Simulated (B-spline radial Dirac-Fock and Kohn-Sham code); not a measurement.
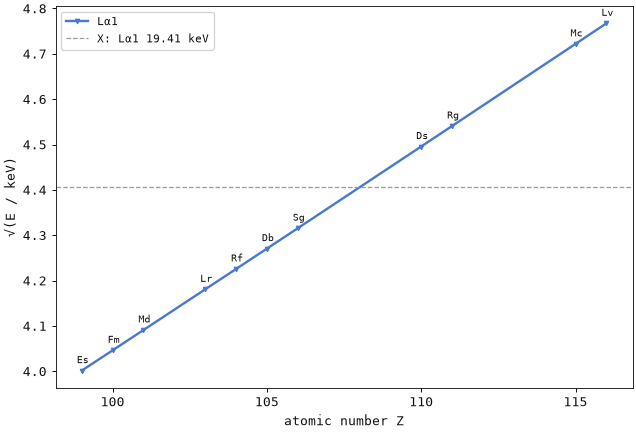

A Moseley plot: square roots of X-ray line energies of free neutral atoms against atomic number. Method: Dirac–Fock ΔSCF (average of configuration, Fermi nucleus, Breit and QED terms, no correlation) (computed with a radial B-spline solver).

### The dashed line marks the Lα1 energy of an element X that is left out of the plot. Which element is it?

Hassium, Z = 108: Lα1 = 19.41 keV falls between Sg (18.62 keV) and Ds (20.21 keV), and √E is nearly linear in Z.
